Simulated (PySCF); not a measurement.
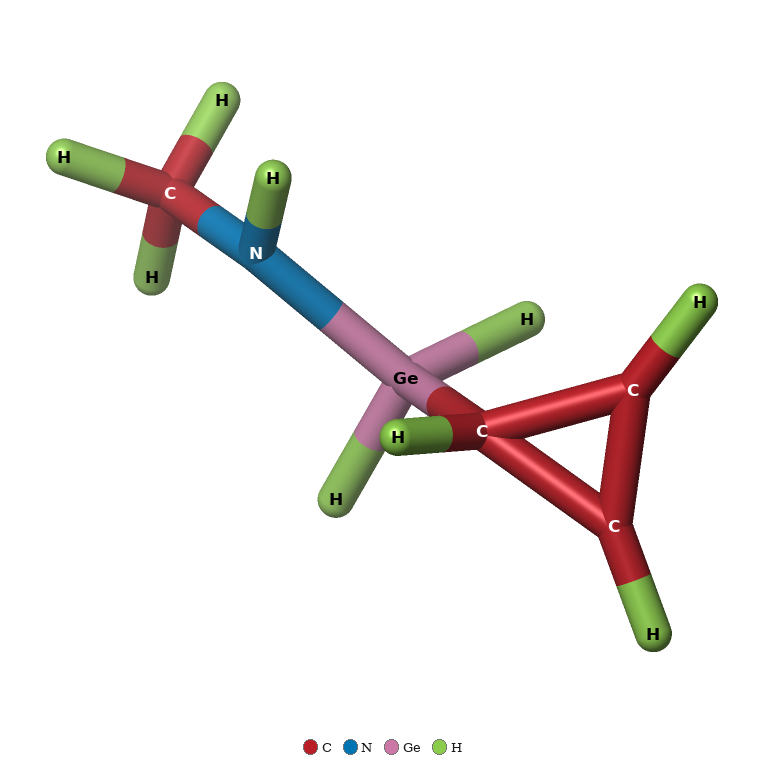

The geometry was computed by an optimisation with GFN2-xTB. No frequency run is at hand to confirm it as a minimum. Properties computed with CAM-B3LYP/def2-SVPD, gas phase (PySCF 2.14.0). Excitations: vertical, linear response.

Computed properties:

The species is C₄H₉GeN (`C[NH][GeH2][CH]1C=C1`).
- dipole moment: 1.33 D
- HOMO energy (Kohn–Sham orbital): −7.74 eV
- LUMO energy (Kohn–Sham orbital): 0.76 eV
- HOMO–LUMO gap: 8.50 eV
- mean static polarisability: 83.1 bohr³
- lowest vertical singlet excitation: 5.55 eV
- its oscillator strength: 0.033
- brightest of the 8 lowest singlets: 6.86 eV
- its oscillator strength: 0.04

The geometry is semi-empirical. Around Ge such bond lengths and angles can be off by a tenth of an ångström or more and by several degrees, and values that hang on the shape move with them.

Timing: the TDDFT CAM-B3LYP/def2-SVPD run behind this (15 atoms in its input) took 74 s (wall time) on one thread (processor not recorded).
